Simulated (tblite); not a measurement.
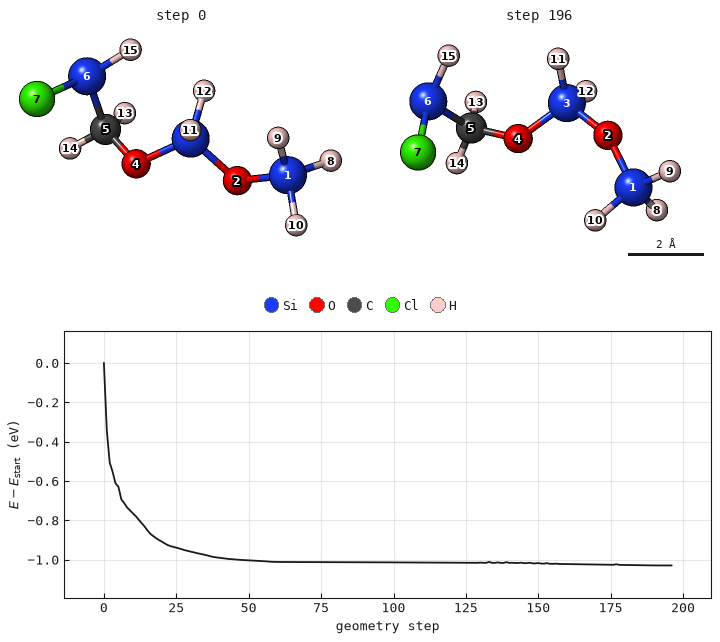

First and last geometry of a relaxation of CH₈ClO₂Si₃ (multiplicity 2), with the history of the run. Style: ball-and-stick. Shown from a free direction.

Level of theory: tblite 0.8.0, GFN2-xTB geometry optimisation, gas phase. 

Read the history and describe the run.

Answer. It converged. The largest move after the best rigid fit is that of H11, 2.20 Å. By element the largest moves are H 2.20 Å, Cl 1.58 Å, O 1.48 Å, Si 1.13 Å, C 0.21 Å. Some distances before and after: Si3–Si6 3.235 → 3.767 Å, O2–Si3 1.731 → 1.608 Å, Si1–O2 1.705 → 1.621 Å, Si6–Cl7 2.099 → 2.015 Å. Bond angles that change, for instance: Si1–O2–Si3 111.8° → 153.2°, Si3–O4–C5 113.2° → 128.7°, O2–Si1–H9 110.5° → 102.9°. Among other motions, groups turn about O2–Si3 by about 175°, Si1–O2 by about 175°, Si3–O4 by about 45°. The energy falls by 1.029 eV in 196 geometry steps.

```tsv
step	E − E(0), eV
0	0.0000
1	-0.3424
2	-0.5052
3	-0.5523
4	-0.6113
5	-0.6280
6	-0.6918
7	-0.7118
8	-0.7337
9	-0.7484
10	-0.7633
20	-0.9076
30	-0.9589
39	-0.9882
49	-1.0017
59	-1.0106
69	-1.0117
79	-1.0120
88	-1.0125
98	-1.0131
108	-1.0140
118	-1.0148
127	-1.0151
137	-1.0158
147	-1.0149
157	-1.0212
167	-1.0231
176	-1.0254
186	-1.0283
196	-1.0288
```

Time and hardware: the GFN2-xTB geometry optimisation behind this (15 atoms in its input) took 1.5 s (wall time) on one thread of Arm Neoverse V2, with a peak memory of 0.18 GiB. The host was shared with other jobs, which can slow a run.
